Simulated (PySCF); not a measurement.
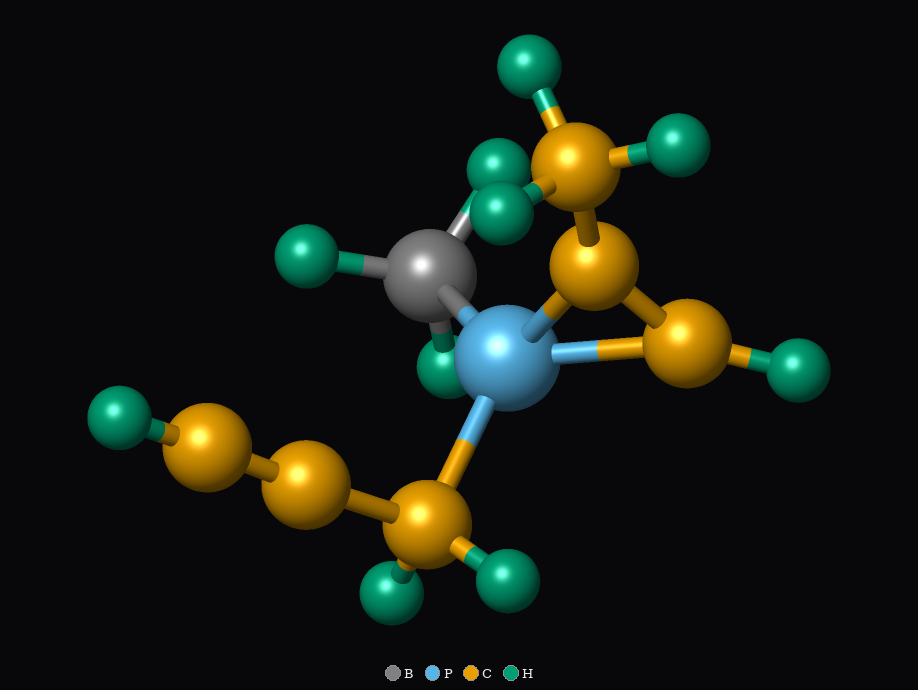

Figure made from data computed with PySCF.

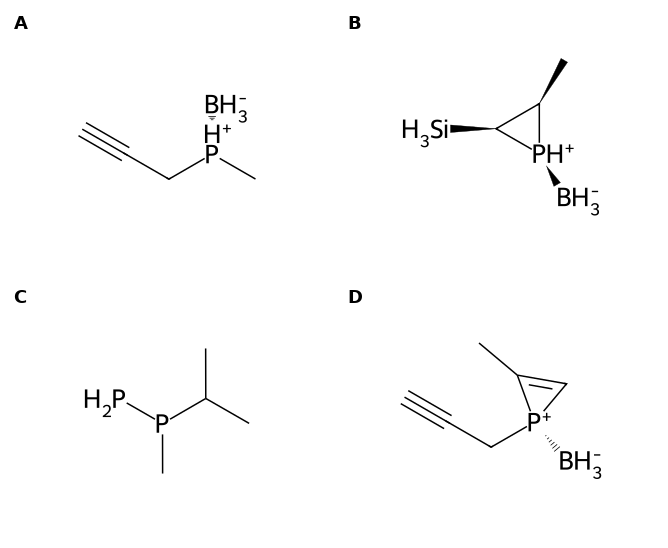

Which structural formula matches the 3D model?

D, `[BH3-][P@@+]1(CC#C)C=C1C`.

Time and hardware: 4 timed runs behind this (inputs of 16 to 18 atoms) took 41 to 82 s of wall time each, on one thread of Arm Neoverse V1 or Arm Neoverse V2. The hosts were shared, so the times are rough.
